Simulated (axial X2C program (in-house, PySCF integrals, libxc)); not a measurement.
**Relativistic diatomic calculation for MtO**

System: MtO. The reference is closed-shell MtO⁻; the roots are the vertical energies to take an electron from it, which leaves states of MtO. The distance is the PBE0 minimum at charge −1.
Method: EOM-IP-CCSD, two-component X2C with atomic mean-field Coulomb and Gaunt terms, Mt dyall-acv3z, O dyall-av3z (cores contracted) (axial X2C program (in-house, PySCF integrals, libxc)).

## Input
```
{"zs": [109, 8], "q": 0, "bas": ["dyall-acv3z", "dyall-av3z"], "r0": 1.82, "eom": "ip", "rq": -1, "thr": -2.0, "nmax": 95, "grid": [1, 0.96, 1.045, 0.92, 1.09, 1.15]}
```

The line is the task of a batch: nuclear charges, charge, bases, a first guess of the distance and further settings. This report covers the levels named above. The log is that of the reference distance 1.748 Å.

The run was one of a batch that the task file lists, launched with:
```bash
python <driver script> task.json out
```

## Output
```
two-component X2C + atomic mean field  HF
basis functions 284  fitting functions 1273  grid points 5077
iter        total energy     max residual
   1     -43924.226586773     2.21e+00
   2     -43924.285177571     1.29e-02
   3     -43924.287002171     1.11e-02
   4     -43924.289448727     3.70e-03
   5     -43924.290205049     1.76e-03
   6     -43924.290548281     1.45e-03
   7     -43924.290880937     9.71e-04
   8     -43924.290998220     6.59e-04
   9     -43924.291062518     2.91e-04
  10     -43924.291070519     1.32e-04
  11     -43924.291071849     8.02e-05
  12     -43924.291072290     3.33e-05
  13     -43924.291072373     1.71e-05
  14     -43924.291072401     8.37e-06
  15     -43924.291072410     2.94e-06
  16     -43924.291072411     1.11e-06
converged
one-electron -59636.36838045  Coulomb 16180.24870473  exact exchange -675.69586381  xc functional 0.00000000  nuclear repulsion 263.98313954  atomic mean-field constant -56.45867242
correlated 16  virtual 344  natural virtual 88  E(MP2) -0.581306973  MP2 remainder -0.065294075
iter   CCSD correlation   residual
   1     -0.461459913   2.77e-01
   2     -0.487237101   1.72e-01
   3     -0.494654812   5.10e-02
   4     -0.495986908   2.42e-02
   5     -0.496406521   1.14e-02
   6     -0.496529677   6.31e-03
   7     -0.496571090   3.75e-03
   8     -0.496640782   1.93e-03
   9     -0.496661509   1.07e-03
  10     -0.496650108   5.12e-04
  11     -0.496661657   2.06e-04
  12     -0.496656742   9.55e-05
  13     -0.496659465   4.55e-05
  14     -0.496658418   2.33e-05
  15     -0.496658389   1.18e-05
  16     -0.496658235   5.68e-06
  17     -0.496658119   3.50e-06
  18     -0.496658076   2.27e-06
  19     -0.496658050   1.50e-06
  20     -0.496658028   9.53e-07
  21     -0.496658031   5.06e-07
(T) -0.029212355966804594  T1 0.0533  D1 0.1064  max T2 0.073
EOM-IP-CCSD roots
2*Omega      energy/Eh   energy/eV  one-particle weight
    1       0.09166104      2.4942      0.937
    1       0.16672244      4.5367      0.915
    1       0.26154237      7.1169      0.509
    1       0.26577327      7.2321      0.268
    3       0.14806892      4.0292      0.893
    3       0.24740968      6.7324      0.447
    3       0.25950328      7.0614      0.451
    5       0.08490628      2.3104      0.920
```

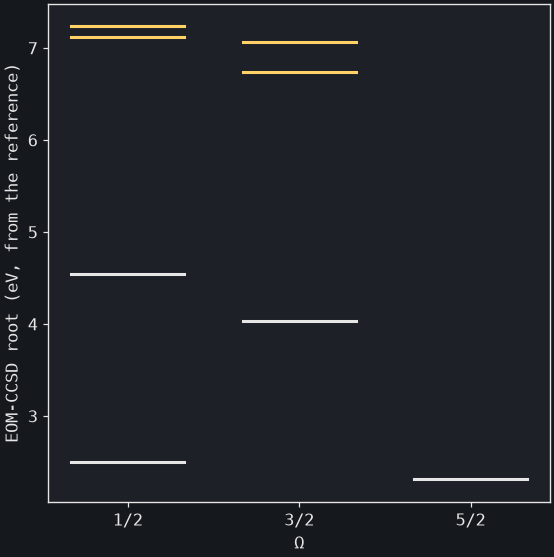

*EOM-CCSD roots by Ω at 1.75 Å; roots whose one-particle weight is under 0.8 have the second colour.*

The lowest has Ω = 5/2 and lies at 2.310 eV, with one-particle weight 0.92. 4 of the 8 roots are less well described at this level.

## Key numbers

- outcome: converged
- HF energy of the reference MtO⁻: −43924.29107 hartree
- MP2 energy of the reference MtO⁻: −43924.87238 hartree
- CCSD energy of the reference MtO⁻ (with the MP2 share of the virtual spinors left out of the coupled-cluster step): −43924.85302 hartree
- CCSD(T) energy of the reference MtO⁻: −43924.88224 hartree
- T1 diagnostic (spinor form; for a closed shell √2 times the usual value): 0.053
- hardware: 1 thread of Intel Xeon @ 2.90GHz (Ice Lake), 128 GiB of memory available, shared host
- wall time: 40 s
- peak memory: 0.99 GiB
